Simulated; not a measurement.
# Layer-resolved density of states of 2H-WSe₂ monolayer

The density of states of 2H-WSe₂ monolayer, projected onto the atoms of each layer (PBE-D3(BJ), 48 × 48 k-points in the plane). Symbols along the top name the layers, the dashed line is the valence edge. The brightest or darkest 1 % of values share one colour.

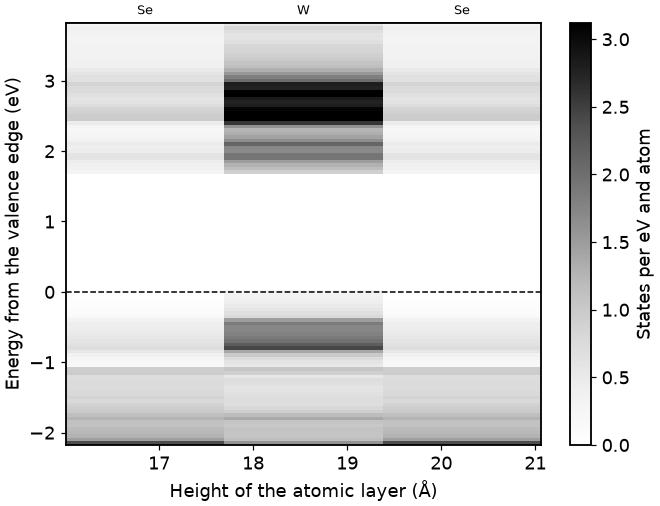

On this mesh of k-points the gap is 1.65 eV, and no layer has states in it. In the top 1 eV of the valence band the W layer at 18.5 Å has the most states per atom (1.15 per eV), in the lowest 1 eV of the conduction band the W layer at 18.5 Å (1.86). Spin–orbit coupling is left out.

Unless a measurement is named, the values are calculated.

The run (SCF, bands and DOS, PBE-D3(BJ), WSe2, 3 atoms, k-mesh 48×48×1, cutoff 420 eV) took 76 s on 4 threads of Arm Neoverse V1, shared host.
